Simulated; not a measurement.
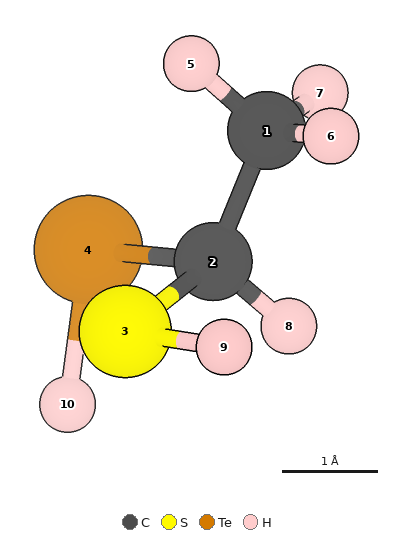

Fig. 1: The starting structure (ball-and-stick view, seen at a tilt; atoms are numbered from 1 in the order of the input).

## Molecular dynamics, with input and output: C2H6STe (part 1 of 6)

C2H6STe, computed with RHF/def2-SVP.

It belongs to a series of runs on one base structure; here: dynamics from the start. Figures and captions count atoms from 1; the log counts them from 0 in places.

Log:
```
Engine: dft, aarch64-unknown-linux-gnu
Functional definition: HF
  exchange = exact_x
  correlation = 0
1217 factors; integrals over basis functions are off by at most 2.6e-4 eV
mean field evaluation 1: about -20230.9446 eV, gradient 2.2e1 eV
mean field evaluation 2: about -20231.0885 eV, gradient 2.2e1 eV
mean field evaluation 4: about -20232.8841 eV, gradient 2.4e0 eV
mean field evaluation 8: about -20232.9086 eV, gradient 1.1e-1 eV
mean field -20232.90871956 eV, -743.5456810857 hartree, gradient 1.7e-5 eV, S^2 0.000000; 0 other end points of the search recorded, 0 dependent functions left out
the calculation of the forces begins
reference -20232.90871956 eV, -743.5456810857 hartree; 29, 29 occupied and 73, 73 virtual orbitals, 1217 factors
md step     0: t =     0.00 fs  T =   500.0 K  F+E_penalty+E_count = -20232.90871956 eV  E_kin = 0.517040 eV  conserved = -20232.39167956 eV  (38 SCF iters)
these checks for a lower state are left out or cut short: starts, cluster_reference, orbital_swaps, neighbouring_geometries, increment
1217 factors; integrals over basis functions are off by at most 2.7e-4 eV
mean field evaluation 16: about -20232.9045 eV, gradient 1.3e-3 eV
mean field -20232.90452067 eV, -743.5455267793 hartree, gradient 8.8e-5 eV, S^2 0.000000; 0 other end points of the search recorded, 0 dependent functions left out
the calculation of the forces begins
reference -20232.90452067 eV, -743.5455267793 hartree; 29, 29 occupied and 73, 73 virtual orbitals, 1217 factors
md step     1: t =     0.25 fs  T =   496.0 K  F+E_penalty+E_count = -20232.90452067 eV  E_kin = 0.512858 eV  conserved = -20232.39166283 eV  (35 SCF iters)
[... from here on the SCF iterations and repeated set-up lines of each step are left out, up to the last step ...]
md step     2: t =     0.50 fs  T =   483.9 K  F+E_penalty+E_count = -20232.89201682 eV  E_kin = 0.500413 eV  conserved = -20232.39160355 eV  (36 SCF iters)
md step     3: t =     0.75 fs  T =   464.8 K  F+E_penalty+E_count = -20232.87216769 eV  E_kin = 0.480661 eV  conserved = -20232.39150641 eV  (36 SCF iters)
md step     4: t =     1.00 fs  T =   440.2 K  F+E_penalty+E_count = -20232.84653499 eV  E_kin = 0.455156 eV  conserved = -20232.39137927 eV  (35 SCF iters)
md step     5: t =     1.25 fs  T =   411.9 K  F+E_penalty+E_count = -20232.81715305 eV  E_kin = 0.425919 eV  conserved = -20232.39123369 eV  (27 SCF iters)
md step     6: t =     1.50 fs  T =   382.2 K  F+E_penalty+E_count = -20232.78634366 eV  E_kin = 0.395260 eV  conserved = -20232.39108400 eV  (29 SCF iters)
md step     7: t =     1.75 fs  T =   353.5 K  F+E_penalty+E_count = -20232.75648825 eV  E_kin = 0.365542 eV  conserved = -20232.39094591 eV  (29 SCF iters)
md step     8: t =     2.00 fs  T =   327.8 K  F+E_penalty+E_count = -20232.72978081 eV  E_kin = 0.338946 eV  conserved = -20232.39083434 eV  (27 SCF iters)
md step     9: t =     2.25 fs  T =   306.8 K  F+E_penalty+E_count = -20232.70799425 eV  E_kin = 0.317233 eV  conserved = -20232.39076102 eV  (28 SCF iters)
md step    10: t =     2.50 fs  T =   291.6 K  F+E_penalty+E_count = -20232.69229677 eV  E_kin = 0.301564 eV  conserved = -20232.39073267 eV  (28 SCF iters)
md step    11: t =     2.75 fs  T =   282.8 K  F+E_penalty+E_count = -20232.68314787 eV  E_kin = 0.292398 eV  conserved = -20232.39074942 eV  (27 SCF iters)
md step    12: t =     3.00 fs  T =   279.9 K  F+E_penalty+E_count = -20232.68029133 eV  E_kin = 0.289486 eV  conserved = -20232.39080576 eV  (28 SCF iters)
md step    13: t =     3.25 fs  T =   282.3 K  F+E_penalty+E_count = -20232.68283906 eV  E_kin = 0.291947 eV  conserved = -20232.39089176 eV  (28 SCF iters)
md step    14: t =     3.50 fs  T =   288.6 K  F+E_penalty+E_count = -20232.68942475 eV  E_kin = 0.298430 eV  conserved = -20232.39099519 eV  (28 SCF iters)
md step    15: t =     3.75 fs  T =   297.2 K  F+E_penalty+E_count = -20232.69839403 eV  E_kin = 0.307290 eV  conserved = -20232.39110384 eV  (28 SCF iters)
md step    16: t =     4.00 fs  T =   306.3 K  F+E_penalty+E_count = -20232.70799716 eV  E_kin = 0.316790 eV  conserved = -20232.39120721 eV  (29 SCF iters)
md step    17: t =     4.25 fs  T =   314.5 K  F+E_penalty+E_count = -20232.71655778 eV  E_kin = 0.325260 eV  conserved = -20232.39129734 eV  (29 SCF iters)
md step    18: t =     4.50 fs  T =   320.3 K  F+E_penalty+E_count = -20232.72260393 eV  E_kin = 0.331235 eV  conserved = -20232.39136912 eV  (28 SCF iters)
md step    19: t =     4.75 fs  T =   322.5 K  F+E_penalty+E_count = -20232.72495769 eV  E_kin = 0.333539 eV  conserved = -20232.39141900 eV  (28 SCF iters)
md step    20: t =     5.00 fs  T =   320.4 K  F+E_penalty+E_count = -20232.72279294 eV  E_kin = 0.331347 eV  conserved = -20232.39144548 eV  (28 SCF iters)
md step    21: t =     5.25 fs  T =   313.5 K  F+E_penalty+E_count = -20232.71566670 eV  E_kin = 0.324219 eV  conserved = -20232.39144774 eV  (28 SCF iters)
md step    22: t =     5.50 fs  T =   301.8 K  F+E_penalty+E_count = -20232.70353543 eV  E_kin = 0.312110 eV  conserved = -20232.39142539 eV  (30 SCF iters)
md step    23: t =     5.75 fs  T =   285.6 K  F+E_penalty+E_count = -20232.68675988 eV  E_kin = 0.295381 eV  conserved = -20232.39137880 eV  (30 SCF iters)
md step    24: t =     6.00 fs  T =   265.7 K  F+E_penalty+E_count = -20232.66609654 eV  E_kin = 0.274787 eV  conserved = -20232.39130943 eV  (30 SCF iters)
md step    25: t =     6.25 fs  T =   243.2 K  F+E_penalty+E_count = -20232.64267018 eV  E_kin = 0.251450 eV  conserved = -20232.39122038 eV  (39 SCF iters)
md step    26: t =     6.50 fs  T =   219.3 K  F+E_penalty+E_count = -20232.61791934 eV  E_kin = 0.226802 eV  conserved = -20232.39111722 eV  (28 SCF iters)
md step    27: t =     6.75 fs  T =   195.8 K  F+E_penalty+E_count = -20232.59350574 eV  E_kin = 0.202498 eV  conserved = -20232.39100735 eV  (28 SCF iters)
md step    28: t =     7.00 fs  T =   174.3 K  F+E_penalty+E_count = -20232.57118805 eV  E_kin = 0.180287 eV  conserved = -20232.39090069 eV  (28 SCF iters)
md step    29: t =     7.25 fs  T =   156.5 K  F+E_penalty+E_count = -20232.55266256 eV  E_kin = 0.161854 eV  conserved = -20232.39080894 eV  (28 SCF iters)
md step    30: t =     7.50 fs  T =   143.7 K  F+E_penalty+E_count = -20232.53938489 eV  E_kin = 0.148642 eV  conserved = -20232.39074271 eV  (28 SCF iters)
md step    31: t =     7.75 fs  T =   137.0 K  F+E_penalty+E_count = -20232.53239998 eV  E_kin = 0.141689 eV  conserved = -20232.39071110 eV  (28 SCF iters)
md step    32: t =     8.00 fs  T =   136.8 K  F+E_penalty+E_count = -20232.53220283 eV  E_kin = 0.141484 eV  conserved = -20232.39071893 eV  (28 SCF iters)
md step    33: t =     8.25 fs  T =   143.0 K  F+E_penalty+E_count = -20232.53866020 eV  E_kin = 0.147893 eV  conserved = -20232.39076725 eV  (28 SCF iters)
md step    34: t =     8.50 fs  T =   154.9 K  F+E_penalty+E_count = -20232.55100385 eV  E_kin = 0.160153 eV  conserved = -20232.39085107 eV  (28 SCF iters)
md step    35: t =     8.75 fs  T =   171.1 K  F+E_penalty+E_count = -20232.56790575 eV  E_kin = 0.176944 eV  conserved = -20232.39096142 eV  (28 SCF iters)
md step    36: t =     9.00 fs  T =   190.1 K  F+E_penalty+E_count = -20232.58761968 eV  E_kin = 0.196533 eV  conserved = -20232.39108625 eV  (28 SCF iters)
md step    37: t =     9.25 fs  T =   209.8 K  F+E_penalty+E_count = -20232.60817030 eV  E_kin = 0.216958 eV  conserved = -20232.39121238 eV  (28 SCF iters)
md step    38: t =     9.50 fs  T =   228.4 K  F+E_penalty+E_count = -20232.62756227 eV  E_kin = 0.236235 eV  conserved = -20232.39132692 eV  (28 SCF iters)
md step    39: t =     9.75 fs  T =   244.2 K  F+E_penalty+E_count = -20232.64398475 eV  E_kin = 0.252566 eV  conserved = -20232.39141868 eV  (28 SCF iters)
md step    40: t =    10.00 fs  T =   255.8 K  F+E_penalty+E_count = -20232.65599052 eV  E_kin = 0.264512 eV  conserved = -20232.39147888 eV  (28 SCF iters)
md step    41: t =    10.25 fs  T =   262.2 K  F+E_penalty+E_count = -20232.66263644 eV  E_kin = 0.271135 eV  conserved = -20232.39150169 eV  (28 SCF iters)
md step    42: t =    10.50 fs  T =   263.1 K  F+E_penalty+E_count = -20232.66357655 eV  E_kin = 0.272092 eV  conserved = -20232.39148452 eV  (28 SCF iters)
md step    43: t =    10.75 fs  T =   258.9 K  F+E_penalty+E_count = -20232.65910213 eV  E_kin = 0.267674 eV  conserved = -20232.39142831 eV  (28 SCF iters)
md step    44: t =    11.00 fs  T =   250.3 K  F+E_penalty+E_count = -20232.65012376 eV  E_kin = 0.258786 eV  conserved = -20232.39133809 eV  (28 SCF iters)
md step    45: t =    11.25 fs  T =   238.7 K  F+E_penalty+E_count = -20232.63809021 eV  E_kin = 0.246868 eV  conserved = -20232.39122270 eV  (28 SCF iters)
md step    46: t =    11.50 fs  T =   226.0 K  F+E_penalty+E_count = -20232.62484443 eV  E_kin = 0.233750 eV  conserved = -20232.39109479 eV  (28 SCF iters)
md step    47: t =    11.75 fs  T =   214.2 K  F+E_penalty+E_count = -20232.61242196 eV  E_kin = 0.221452 eV  conserved = -20232.39096957 eV  (28 SCF iters)
md step    48: t =    12.00 fs  T =   205.0 K  F+E_penalty+E_count = -20232.60281024 eV  E_kin = 0.211947 eV  conserved = -20232.39086296 eV  (29 SCF iters)
md step    49: t =    12.25 fs  T =   200.1 K  F+E_penalty+E_count = -20232.59769909 eV  E_kin = 0.206910 eV  conserved = -20232.39078901 eV  (29 SCF iters)
md step    50: t =    12.50 fs  T =   200.7 K  F+E_penalty+E_count = -20232.59826153 eV  E_kin = 0.207504 eV  conserved = -20232.39075743 eV  (28 SCF iters)
md step    51: t =    12.75 fs  T =   207.2 K  F+E_penalty+E_count = -20232.60500271 eV  E_kin = 0.214231 eV  conserved = -20232.39077131 eV  (30 SCF iters)
md step    52: t =    13.00 fs  T =   219.4 K  F+E_penalty+E_count = -20232.61770707 eV  E_kin = 0.226879 eV  conserved = -20232.39082768 eV  (28 SCF iters)
md step    53: t =    13.25 fs  T =   236.5 K  F+E_penalty+E_count = -20232.63548707 eV  E_kin = 0.244570 eV  conserved = -20232.39091730 eV  (39 SCF iters)
md step    54: t =    13.50 fs  T =   257.1 K  F+E_penalty+E_count = -20232.65692313 eV  E_kin = 0.265896 eV  conserved = -20232.39102746 eV  (28 SCF iters)
md step    55: t =    13.75 fs  T =   279.6 K  F+E_penalty+E_count = -20232.68025987 eV  E_kin = 0.289116 eV  conserved = -20232.39114436 eV  (28 SCF iters)
md step    56: t =    14.00 fs  T =   302.1 K  F+E_penalty+E_count = -20232.70362041 eV  E_kin = 0.312365 eV  conserved = -20232.39125585 eV  (29 SCF iters)
md step    57: t =    14.25 fs  T =   322.8 K  F+E_penalty+E_count = -20232.72520190 eV  E_kin = 0.333850 eV  conserved = -20232.39135225 eV  (29 SCF iters)
md step    58: t =    14.50 fs  T =   340.4 K  F+E_penalty+E_count = -20232.74343086 eV  E_kin = 0.352003 eV  conserved = -20232.39142748 eV  (28 SCF iters)
md step    59: t =    14.75 fs  T =   353.5 K  F+E_penalty+E_count = -20232.75706710 eV  E_kin = 0.365589 eV  conserved = -20232.39147836 eV  (29 SCF iters)
md step    60: t =    15.00 fs  T =   361.4 K  F+E_penalty+E_count = -20232.76526073 eV  E_kin = 0.373757 eV  conserved = -20232.39150357 eV  (29 SCF iters)
md step    61: t =    15.25 fs  T =   363.7 K  F+E_penalty+E_count = -20232.76757427 eV  E_kin = 0.376070 eV  conserved = -20232.39150382 eV  (28 SCF iters)
md step    62: t =    15.50 fs  T =   360.2 K  F+E_penalty+E_count = -20232.76397889 eV  E_kin = 0.372499 eV  conserved = -20232.39148026 eV  (28 SCF iters)
md step    63: t =    15.75 fs  T =   351.4 K  F+E_penalty+E_count = -20232.75483779 eV  E_kin = 0.363403 eV  conserved = -20232.39143449 eV  (29 SCF iters)
md step    64: t =    16.00 fs  T =   338.0 K  F+E_penalty+E_count = -20232.74088006 eV  E_kin = 0.349511 eV  conserved = -20232.39136859 eV  (29 SCF iters)
md step    65: t =    16.25 fs  T =   320.9 K  F+E_penalty+E_count = -20232.72316444 eV  E_kin = 0.331879 eV  conserved = -20232.39128543 eV  (29 SCF iters)
md step    66: t =    16.50 fs  T =   301.6 K  F+E_penalty+E_count = -20232.70302880 eV  E_kin = 0.311839 eV  conserved = -20232.39118931 eV  (28 SCF iters)
md step    67: t =    16.75 fs  T =   281.3 K  F+E_penalty+E_count = -20232.68201774 eV  E_kin = 0.290932 eV  conserved = -20232.39108613 eV  (28 SCF iters)
md step    68: t =    17.00 fs  T =   261.9 K  F+E_penalty+E_count = -20232.66178445 eV  E_kin = 0.270801 eV  conserved = -20232.39098357 eV  (28 SCF iters)
md step    69: t =    17.25 fs  T =   244.7 K  F+E_penalty+E_count = -20232.64396538 eV  E_kin = 0.253075 eV  conserved = -20232.39089083 eV  (28 SCF iters)
md step    70: t =    17.50 fs  T =   231.3 K  F+E_penalty+E_count = -20232.63003420 eV  E_kin = 0.239217 eV  conserved = -20232.39081751 eV  (28 SCF iters)
md step    71: t =    17.75 fs  T =   222.8 K  F+E_penalty+E_count = -20232.62114936 eV  E_kin = 0.230377 eV  conserved = -20232.39077260 eV  (27 SCF iters)
md step    72: t =    18.00 fs  T =   219.8 K  F+E_penalty+E_count = -20232.61801463 eV  E_kin = 0.227252 eV  conserved = -20232.39076281 eV  (29 SCF iters)
md step    73: t =    18.25 fs  T =   222.4 K  F+E_penalty+E_count = -20232.62077600 eV  E_kin = 0.229985 eV  conserved = -20232.39079128 eV  (29 SCF iters)
md step    74: t =    18.50 fs  T =   230.3 K  F+E_penalty+E_count = -20232.62897463 eV  E_kin = 0.238118 eV  conserved = -20232.39085677 eV  (28 SCF iters)
md step    75: t =    18.75 fs  T =   242.4 K  F+E_penalty+E_count = -20232.64156831 eV  E_kin = 0.250615 eV  conserved = -20232.39095359 eV  (28 SCF iters)
md step    76: t =    19.00 fs  T =   257.2 K  F+E_penalty+E_count = -20232.65702272 eV  E_kin = 0.265950 eV  conserved = -20232.39107242 eV  (28 SCF iters)
md step    77: t =    19.25 fs  T =   273.0 K  F+E_penalty+E_count = -20232.67346087 eV  E_kin = 0.282260 eV  conserved = -20232.39120076 eV  (28 SCF iters)
md step    78: t =    19.50 fs  T =   287.7 K  F+E_penalty+E_count = -20232.68885462 eV  E_kin = 0.297529 eV  conserved = -20232.39132589 eV  (28 SCF iters)
md step    79: t =    19.75 fs  T =   299.6 K  F+E_penalty+E_count = -20232.70123004 eV  E_kin = 0.309795 eV  conserved = -20232.39143525 eV  (28 SCF iters)
md step    80: t =    20.00 fs  T =   306.9 K  F+E_penalty+E_count = -20232.70886731 eV  E_kin = 0.317350 eV  conserved = -20232.39151778 eV  (28 SCF iters)
md step    81: t =    20.25 fs  T =   308.4 K  F+E_penalty+E_count = -20232.71047537 eV  E_kin = 0.318910 eV  conserved = -20232.39156501 eV  (37 SCF iters)
md step    82: t =    20.50 fs  T =   303.4 K  F+E_penalty+E_count = -20232.70532703 eV  E_kin = 0.313756 eV  conserved = -20232.39157153 eV  (28 SCF iters)
md step    83: t =    20.75 fs  T =   291.9 K  F+E_penalty+E_count = -20232.69334501 eV  E_kin = 0.301810 eV  conserved = -20232.39153531 eV  (28 SCF iters)
md step    84: t =    21.00 fs  T =   274.3 K  F+E_penalty+E_count = -20232.67513166 eV  E_kin = 0.283673 eV  conserved = -20232.39145824 eV  (28 SCF iters)
md step    85: t =    21.25 fs  T =   252.0 K  F+E_penalty+E_count = -20232.65193541 eV  E_kin = 0.260589 eV  conserved = -20232.39134651 eV  (28 SCF iters)
md step    86: t =    21.50 fs  T =   226.6 K  F+E_penalty+E_count = -20232.62554917 eV  E_kin = 0.234339 eV  conserved = -20232.39121064 eV  (28 SCF iters)
md step    87: t =    21.75 fs  T =   200.3 K  F+E_penalty+E_count = -20232.59814092 eV  E_kin = 0.207076 eV  conserved = -20232.39106464 eV  (29 SCF iters)
md step    88: t =    22.00 fs  T =   175.1 K  F+E_penalty+E_count = -20232.57202784 eV  E_kin = 0.181102 eV  conserved = -20232.39092567 eV  (29 SCF iters)
md step    89: t =    22.25 fs  T =   153.4 K  F+E_penalty+E_count = -20232.54941260 eV  E_kin = 0.158603 eV  conserved = -20232.39081008 eV  (28 SCF iters)
md step    90: t =    22.50 fs  T =   136.7 K  F+E_penalty+E_count = -20232.53212318 eV  E_kin = 0.141391 eV  conserved = -20232.39073212 eV  (28 SCF iters)
md step    91: t =    22.75 fs  T =   126.4 K  F+E_penalty+E_count = -20232.52139322 eV  E_kin = 0.130693 eV  conserved = -20232.39070044 eV  (29 SCF iters)
md step    92: t =    23.00 fs  T =   122.8 K  F+E_penalty+E_count = -20232.51772571 eV  E_kin = 0.127009 eV  conserved = -20232.39071687 eV  (29 SCF iters)
md step    93: t =    23.25 fs  T =   125.8 K  F+E_penalty+E_count = -20232.52086289 eV  E_kin = 0.130087 eV  conserved = -20232.39077621 eV  (28 SCF iters)
md step    94: t =    23.50 fs  T =   134.4 K  F+E_penalty+E_count = -20232.52986477 eV  E_kin = 0.138997 eV  conserved = -20232.39086768 eV  (27 SCF iters)
md step    95: t =    23.75 fs  T =   147.3 K  F+E_penalty+E_count = -20232.54327472 eV  E_kin = 0.152297 eV  conserved = -20232.39097739 eV  (29 SCF iters)
md step    96: t =    24.00 fs  T =   162.7 K  F+E_penalty+E_count = -20232.55933462 eV  E_kin = 0.168243 eV  conserved = -20232.39109119 eV  (28 SCF iters)
md step    97: t =    24.25 fs  T =   178.9 K  F+E_penalty+E_count = -20232.57620723 eV  E_kin = 0.185010 eV  conserved = -20232.39119692 eV  (29 SCF iters)
md step    98: t =    24.50 fs  T =   194.3 K  F+E_penalty+E_count = -20232.59217056 eV  E_kin = 0.200885 eV  conserved = -20232.39128553 eV  (28 SCF iters)
md step    99: t =    24.75 fs  T =   207.3 K  F+E_penalty+E_count = -20232.60576391 eV  E_kin = 0.214412 eV  conserved = -20232.39135182 eV  (29 SCF iters)
md step   100: t =    25.00 fs  T =   217.1 K  F+E_penalty+E_count = -20232.61587819 eV  E_kin = 0.224485 eV  conserved = -20232.39139325 eV  (29 SCF iters)
md step   101: t =    25.25 fs  T =   222.8 K  F+E_penalty+E_count = -20232.62179981 eV  E_kin = 0.230390 eV  conserved = -20232.39141029 eV  (29 SCF iters)
md step   102: t =    25.50 fs  T =   224.2 K  F+E_penalty+E_count = -20232.62321619 eV  E_kin = 0.231812 eV  conserved = -20232.39140393 eV  (29 SCF iters)
md step   103: t =    25.75 fs  T =   221.3 K  F+E_penalty+E_count = -20232.62020149 eV  E_kin = 0.228825 eV  conserved = -20232.39137611 eV  (29 SCF iters)
md step   104: t =    26.00 fs  T =   214.5 K  F+E_penalty+E_count = -20232.61318839 eV  E_kin = 0.221860 eV  conserved = -20232.39132882 eV  (30 SCF iters)
md step   105: t =    26.25 fs  T =   204.7 K  F+E_penalty+E_count = -20232.60293334 eV  E_kin = 0.211669 eV  conserved = -20232.39126466 eV  (30 SCF iters)
md step   106: t =    26.50 fs  T =   192.7 K  F+E_penalty+E_count = -20232.59047285 eV  E_kin = 0.199286 eV  conserved = -20232.39118685 eV  (30 SCF iters)
md step   107: t =    26.75 fs  T =   179.8 K  F+E_penalty+E_count = -20232.57706792 eV  E_kin = 0.185968 eV  conserved = -20232.39109968 eV  (38 SCF iters)
md step   108: t =    27.00 fs  T =   167.4 K  F+E_penalty+E_count = -20232.56413049 eV  E_kin = 0.173122 eV  conserved = -20232.39100886 eV  (29 SCF iters)
md step   109: t =    27.25 fs  T =   156.9 K  F+E_penalty+E_count = -20232.55312828 eV  E_kin = 0.162207 eV  conserved = -20232.39092170 eV  (29 SCF iters)
md step   110: t =    27.50 fs  T =   149.5 K  F+E_penalty+E_count = -20232.54546722 eV  E_kin = 0.154621 eV  conserved = -20232.39084615 eV  (30 SCF iters)
md step   111: t =    27.75 fs  T =   146.6 K  F+E_penalty+E_count = -20232.54235988 eV  E_kin = 0.151569 eV  conserved = -20232.39079090 eV  (30 SCF iters)
md step   112: t =    28.00 fs  T =   148.9 K  F+E_penalty+E_count = -20232.54468946 eV  E_kin = 0.153926 eV  conserved = -20232.39076367 eV  (30 SCF iters)
md step   113: t =    28.25 fs  T =   156.8 K  F+E_penalty+E_count = -20232.55288929 eV  E_kin = 0.162119 eV  conserved = -20232.39077006 eV  (30 SCF iters)
md step   114: t =    28.50 fs  T =   170.2 K  F+E_penalty+E_count = -20232.56685677 eV  E_kin = 0.176044 eV  conserved = -20232.39081239 eV  (30 SCF iters)
md step   115: t =    28.75 fs  T =   188.6 K  F+E_penalty+E_count = -20232.58591891 eV  E_kin = 0.195030 eV  conserved = -20232.39088906 eV  (28 SCF iters)
md step   116: t =    29.00 fs  T =   210.7 K  F+E_penalty+E_count = -20232.60886046 eV  E_kin = 0.217866 eV  conserved = -20232.39099448 eV  (29 SCF iters)
md step   117: t =    29.25 fs  T =   234.9 K  F+E_penalty+E_count = -20232.63401486 eV  E_kin = 0.242896 eV  conserved = -20232.39111920 eV  (29 SCF iters)
md step   118: t =    29.50 fs  T =   259.3 K  F+E_penalty+E_count = -20232.65941140 eV  E_kin = 0.268159 eV  conserved = -20232.39125224 eV  (30 SCF iters)
md step   119: t =    29.75 fs  T =   282.0 K  F+E_penalty+E_count = -20232.68295683 eV  E_kin = 0.291577 eV  conserved = -20232.39138031 eV  (30 SCF iters)
md step   120: t =    30.00 fs  T =   300.9 K  F+E_penalty+E_count = -20232.70263836 eV  E_kin = 0.311147 eV  conserved = -20232.39149136 eV  (30 SCF iters)
md step   121: t =    30.25 fs  T =   314.4 K  F+E_penalty+E_count = -20232.71671958 eV  E_kin = 0.325145 eV  conserved = -20232.39157420 eV  (30 SCF iters)
md step   122: t =    30.50 fs  T =   321.3 K  F+E_penalty+E_count = -20232.72391728 eV  E_kin = 0.332297 eV  conserved = -20232.39162007 eV  (29 SCF iters)
md step   123: t =    30.75 fs  T =   321.0 K  F+E_penalty+E_count = -20232.72354174 eV  E_kin = 0.331919 eV  conserved = -20232.39162281 eV  (30 SCF iters)
md step   124: t =    31.00 fs  T =   313.3 K  F+E_penalty+E_count = -20232.71559094 eV  E_kin = 0.324011 eV  conserved = -20232.39158020 eV  (30 SCF iters)
md step   125: t =    31.25 fs  T =   299.1 K  F+E_penalty+E_count = -20232.70078494 eV  E_kin = 0.309291 eV  conserved = -20232.39149363 eV  (30 SCF iters)
md step   126: t =    31.50 fs  T =   279.6 K  F+E_penalty+E_count = -20232.68053409 eV  E_kin = 0.289164 eV  conserved = -20232.39137016 eV  (30 SCF iters)
md step   127: t =    31.75 fs  T =   256.9 K  F+E_penalty+E_count = -20232.65682754 eV  E_kin = 0.265606 eV  conserved = -20232.39122138 eV  (30 SCF iters)
```

The run behind this (10 atoms in its input) took 12 min of wall time on 2 threads of Arm Neoverse N1, with a peak memory of 0.23 GiB. Command: `dft run input.yaml --threads 2 --pin off --max-ram 3072MiB --backend cpu --events-out ev --progress --plain --runs-dir out`. The host was shared with other jobs. The program was a development build.
